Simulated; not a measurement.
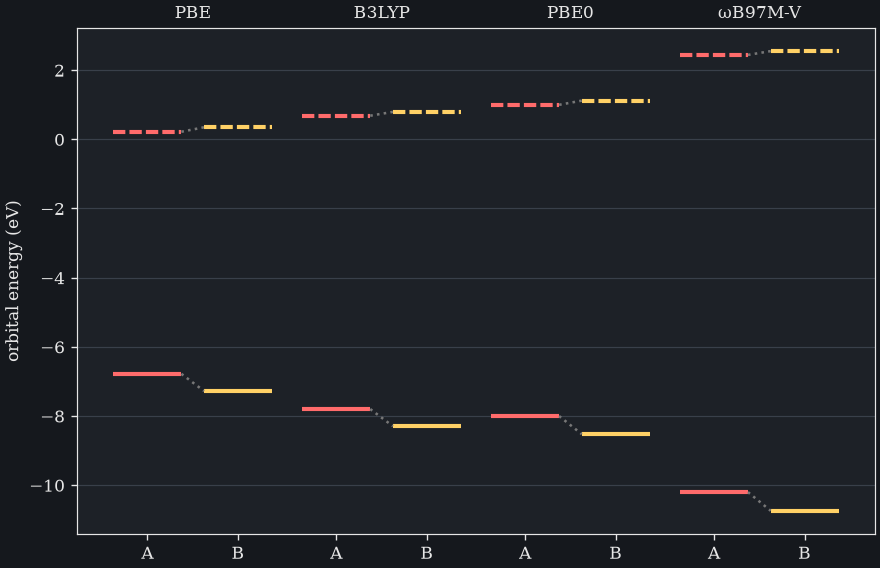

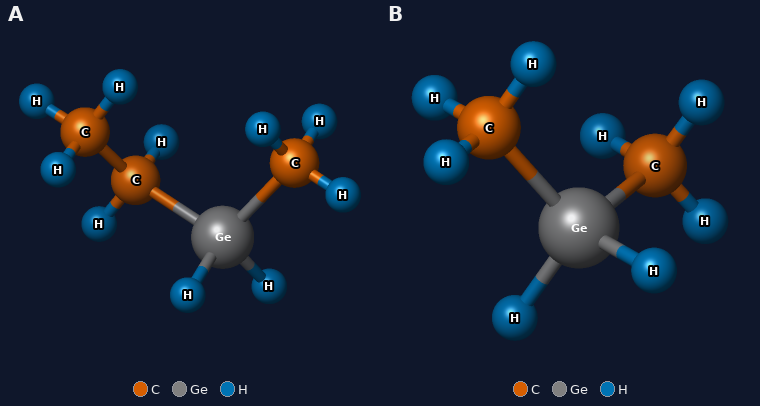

One change: A, C₃H₁₀Ge (SMILES C[CH2][GeH2][CH3]), becomes B, C₂H₈Ge (SMILES [CH3][GeH2][CH3]). CH₃ on C is replaced by H. HOMO (solid) and LUMO (dashed) computed in def2-TZVPP at PBE0-D4/def2-TZVP geometries, both minima by their frequencies, gas phase. Empty levels above zero depend strongly on the basis.

**What does the change do to HOMO and LUMO?**

PBE: the HOMO falls by 0.50 eV, the LUMO rises by 0.13 eV, and the separation goes from 7.00 to 7.63 eV. B3LYP: the HOMO falls by 0.49 eV, the LUMO rises by 0.11 eV, and the separation goes from 8.48 to 9.09 eV. PBE0: the HOMO falls by 0.52 eV, the LUMO rises by 0.12 eV, and the separation goes from 9.00 to 9.64 eV. ωB97M-V: the HOMO falls by 0.54 eV, the LUMO rises by 0.11 eV, and the separation goes from 12.64 to 13.29 eV.

**Do the functionals agree on the effect?**

They agree on the direction for both levels; the HOMO shift lies between −0.54 and −0.49 eV and the LUMO shift between 0.11 and 0.13 eV, while the separations themselves differ by up to 5.7 eV between functionals.

Caveats: one conformer of each flexible molecule.
